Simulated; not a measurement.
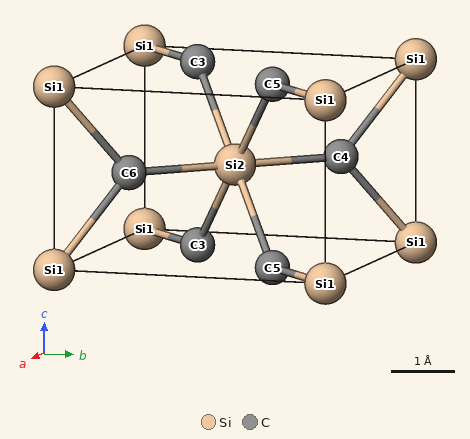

The structure (ball-and-stick view of the cell of the calculation, seen slightly off an axis; atoms are numbered from 1 in the order of the input).

Single-point calculation, with input and output: SiC₂

System: SiC₂ (P4₂/mnm, 6 atoms in the cell).
Method: DFT, PBE, plane waves, PAW, no spin polarisation.

The structure was made by swapping elements on the sites of another compound; it need not be a known phase. Figures and captions count atoms from 1; the log counts them from 0 in places.

**Input file**
```yaml
crystal:
  lattice:
    - [4.5452460195, 0.0, 0.0]
    - [0.0, 4.5452460195, 0.0]
    - [0.0, 0.0, 2.9468772969]
  atoms:
    - { symbol: Si, position: [0.0, 0.0, 0.0] }
    - { symbol: Si, position: [0.5, 0.5, 0.5] }
    - { symbol: C, position: [0.2929606817, 0.2929606817, 0.0] }
    - { symbol: C, position: [0.2070393183, 0.7929606817, 0.5] }
    - { symbol: C, position: [0.7070393183, 0.7070393183, 0.0] }
    - { symbol: C, position: [0.7929606817, 0.2070393183, 0.5] }
basis:
  ecutwfc: 420
kpoints:
  mp_grid: { grid: [8, 8, 12], shift: [0.5, 0.5, 0.5] }
hamiltonian:
  xc: pbe
scf:
  occupations: { method: gaussian, width: 0.1 }
output:
  forces: true
  eigenvalues: true
  stress: true
```

Run on 1 thread of AMD EPYC (Zen 3), 192 GiB of memory available, shared host.

Launch command:
```bash
dft run input.yaml --threads 1 --pin off --max-ram 2560MiB --backend cpu --events-out ev --progress --plain --runs-dir out
```

**Log**
```
Engine: dft, x86_64-unknown-linux-gnu
Pseudopotentials: kind: paw
Pseudopotential: Si, paw, valence charge 4, recommended cutoff 420 eV (normal), Si.paw
Pseudopotential: C, paw, valence charge 4, recommended cutoff 420 eV (normal), C.paw
Functional definition: PBE
  parameter kappa = 0.804
  parameter beta = 0.06672455060314922
  exchange = pbe_x(kappa = kappa, mu = beta*pi^2/3)
  correlation = pbe_c(beta = beta)
Crystal: 6 atoms, lattice volume = 60.880 Å³
Basis set: ecut = 420 eV, 1169 PW (Γ), exchange–correlation on 64×64×40 points (8 copies of the dense FFT grid, shifted against one another)
Bands: 18, of which v1, the nominal top of the filled ones, is band 12 counted from 1 (11 counted from 0)
Symmetry: 16 space group operations
Space group: P42/mnm (ITA 136), of the structure as read, at distance tolerance 3.9e-5 Å
k-points: 60 of 768
Non-local potential: Si, projectors of the file, l = 0: 2, l = 1: 2, l = 2: 2
Non-local potential: C, projectors of the file, l = 0: 2, l = 1: 2, l = 2: 1
PAW form: soft (Blöchl's): semilocal exchange-correlation on the pseudo side does not see the compensation charge
PAW one-centre angular grid: Si, 110 points (default); XC on 64 Gauss nodes
PAW one-centre angular grid: C, 110 points (default); XC on 64 Gauss nodes
Initial density: superposition of atomic densities (neutral atoms: chi_scale 0, normalization atom), corrected by the library's trained network
Initial wavefunctions: pseudopotential atomic-orbital guess
Functional: x = pbe(κ = 0.804, μ = 0.2195149727645171), c = pbe(β = 0.06672455060314922)
SCF iter   1: F=—  HF=-2264.328164 eV  |F-HF|=—  |Δ(HF+E_count)|=         —  Δρ=9.15e-3  dr2=3.54e-2  ethr=1.77e-3  ⟨swp⟩=7.0  Hψ=6717  notcnv=0
preconditioner: auto → Kerker (q_TF=auto, 2.336 Å⁻¹)  [metal: Δε(μ)=0.029 eV  Ē_g=9.462 eV  σ=0.100 eV  W_gap=0.16  n_scr=10 (ndim 8)  ℏωp=23.3 eV  f_vac=0.000  D(μ)=3.66/eV (n_scr^D=38)]
SCF iter   2: F=—  HF=-2264.321271 eV  |F-HF|=—  |Δ(HF+E_count)|=   6.89e-3  Δρ=5.02e-3  dr2=1.26e-2  ethr=1.48e-4  ⟨swp⟩=1.0  Hψ=1560  notcnv=0
SCF iter   3: F=—  HF=-2264.317794 eV  |F-HF|=—  |Δ(HF+E_count)|=   3.48e-3  Δρ=8.58e-4  dr2=2.81e-4  ethr=5.23e-5  ⟨swp⟩=2.3  Hψ=1732  notcnv=0
SCF iter   4: F=—  HF=-2264.317865 eV  |F-HF|=—  |Δ(HF+E_count)|=   7.09e-5  Δρ=2.07e-4  dr2=4.03e-5  ethr=1.17e-6  ⟨swp⟩=2.0  Hψ=1651  notcnv=0
SCF iter   5: F=—  HF=-2264.317870 eV  |F-HF|=—  |Δ(HF+E_count)|=   4.71e-6  Δρ=4.95e-5  dr2=1.14e-6  ethr=1.68e-7  ⟨swp⟩=2.3  Hψ=1749  notcnv=0
SCF iter   6: F=-2264.317870 eV  HF=-2264.317870 eV  |F-HF|=1.67e-8  |Δ(HF+E_count)|=   4.79e-7  Δρ=7.27e-6  dr2=2.19e-8  ethr=4.17e-10  ⟨swp⟩=9.3  Hψ=5591  notcnv=0
SCF 1 converged in 6 iterations: F = -2264.317870 eV  dr2 = 2.19e-8
  greatest PAW one-centre occupation: 0.713 electrons in one spin orbital (limit 2), on the C atom at site 4 (counted from 0), in its partial waves of l = 0
```

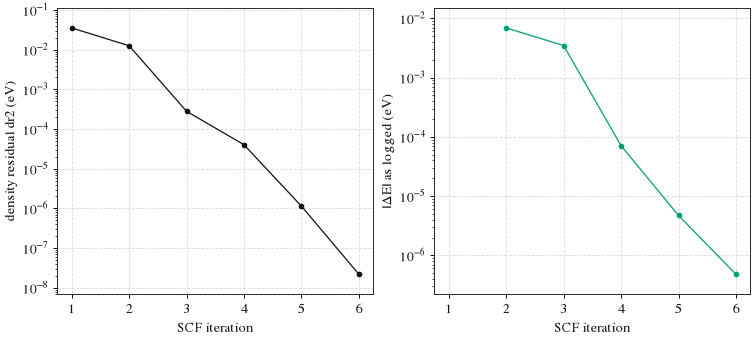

Convergence of the self-consistent field: density residual dr2 and size of the energy change against the SCF iteration. The residual falls at every step.

```
SCF converged after 6 iterations
Free energy (F): -2264.317870 eV
Harris-Foulkes:  -2264.317870 eV  (|F-HF|=1.67e-8)
Internal energy: -2264.300671 eV  (E = F + TS)
E sigma→0 (E₀):  -2264.309271 eV
Entropy (-TS):   -0.017199 eV (-2.866 meV/atom)
Fermi energy:    8.146721 eV
--- Per-component energies (eV) ---
  E_band       = 51.694371
  E_kinetic    = 425.188659
  E_local      = -348.012346  (includes V_loc(G=0)·N_el)
  E_nonlocal   = 160.251804
  E_hartree    = 84.781245
  E_xc         = -300.114964
  E_vxc        = -328.560599  (∫ρ·V_xc dr)
  E_paw        = -1418.715512  (= ΣΔE_a)
  E_vpaw       = -26.735011  (= ΣTr[D̂ρ^β])
  E_aug_tail   = 0.000028  (compensation charges beyond the density's cutoff)
  E_ewald      = -867.679585
  E_smearing   = -0.017199  (= −TS)
  E_closure    = -0.000000  (closes the sum)
  Σ components = -2264.317870   (vs F -2264.317870, Δ=0.00e0)
--- Forces (eV/Å), atoms counted from 1 ---
  atom   1  Si     0.00000000    -0.00000000    -0.00000000
  atom   2  Si     0.00000000    -0.00000000    -0.00000000
  atom   3  C      0.00681539     0.00681539    -0.00000000
  atom   4  C     -0.00681539     0.00681539     0.00000000
  atom   5  C     -0.00681539    -0.00681539     0.00000000
  atom   6  C      0.00681539    -0.00681539    -0.00000000
  max |Σ_I F_I| component: 1.04e-17 eV/Å
--- Stress (GPa, compression-positive) ---
       -0.153594       0.000000      -0.000000
        0.000000      -0.153594      -0.000000
       -0.000000      -0.000000      -0.096406
  P = ⅓ Tr σ = -0.1345 GPa (-1.345 kbar)
--- Band table (eV; the first three rows and the last of 60) ---
  k-point 0: bands = ["-7.3688", "-3.1512", "-2.4232", "-1.7730", "1.2877", "3.7580", "4.0883", "4.1553", "5.4927", "7.0813", "8.5265", "8.6158", "9.5787", "10.7541", "10.7812", "11.6619", "13.7849", "14.4011"]
  k-point 1: bands = ["-7.1676", "-2.9700", "-2.2752", "-1.6193", "1.0451", "3.9547", "4.0229", "4.3092", "5.2081", "6.4718", "7.8391", "7.9272", "9.0848", "10.5868", "10.6025", "11.3495", "14.1781", "14.9980"]
  k-point 2: bands = ["-6.7676", "-2.6214", "-1.9918", "-1.3428", "0.4251", "3.9348", "4.3419", "4.5938", "5.1584", "5.4149", "6.7338", "6.9654", "8.4884", "10.1944", "10.1955", "10.7088", "13.9799", "16.8748"]
  k-point 59: bands = ["-3.0383", "-2.9107", "-1.7209", "-1.4772", "-0.4041", "-0.1076", "2.3536", "2.4449", "6.1248", "6.5794", "7.5915", "8.0245", "9.3347", "9.4165", "9.7485", "9.9065", "15.1084", "15.1866"]
```

**Results in brief**

```json
{"quantity": "outcome", "value": "converged"}
{"quantity": "space group (tolerance 0.01 Å)", "value": "P4₂/mnm (136)"}
{"quantity": "electrons treated", "value": "24"}
{"quantity": "free energy", "value": "−2264.3179 eV"}
{"quantity": "Fermi energy", "value": "8.147 eV"}
{"quantity": "gap on the k-point mesh", "value": "none (metallic)"}
{"quantity": "pressure", "value": "−0.13 GPa"}
{"quantity": "largest force (length of the vector)", "value": "0.010 eV/Å"}
{"quantity": "wall time", "value": "6.6 s"}
{"quantity": "peak memory", "value": "0.38 GiB"}
```

**Remarks**

Settings chosen away from the usual ones: kpoints.mp_grid.shift set to [0.5, 0.5, 0.5].
